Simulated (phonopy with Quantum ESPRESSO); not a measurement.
# Vibrational modes of C

Two layers of C. The arrows show how the atoms move in three of the vibrations at the zone centre; half a period later all arrows turn round. Modes computed with LDA in Quantum ESPRESSO and phonopy from the forces in 1 × 1 × 1 supercells with displaced atoms (15 × 15 × 1 k-points for the unit cell).

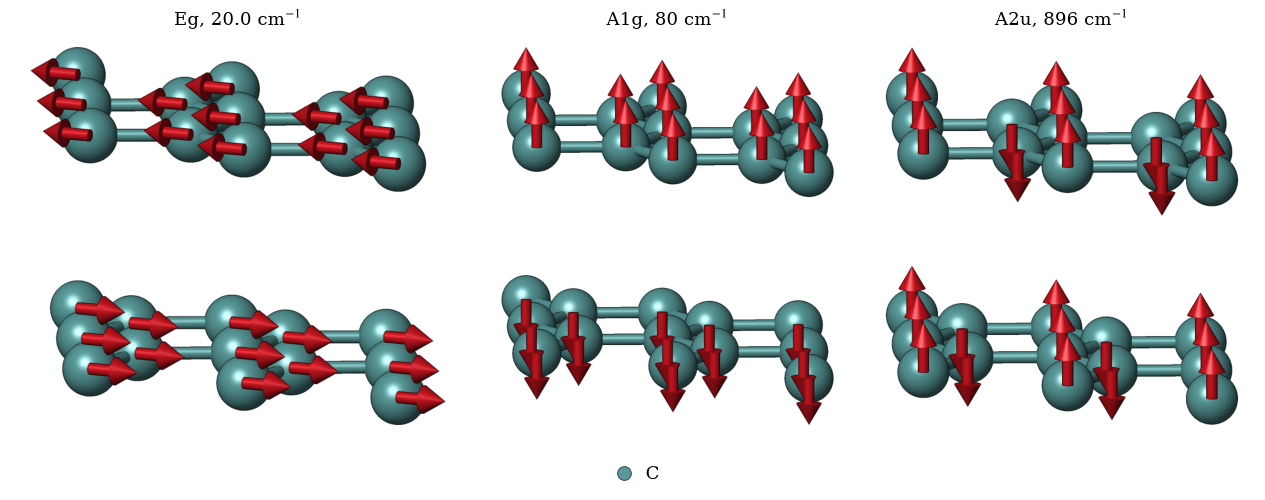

- The Eg mode at 20.0 cm⁻¹ is twofold, so the motion can also point elsewhere.
- The A1g mode at 80 cm⁻¹.
- The A2u mode at 896 cm⁻¹.

Run time: 2 min on 4 threads of Arm Neoverse V1, shared host (Quantum ESPRESSO, forces on displaced supercells, LDA, C, 4 atoms, k-mesh 15×15×1, supercell 1×1×1).

[This study's Quantum ESPRESSO runs used version 7.5.]
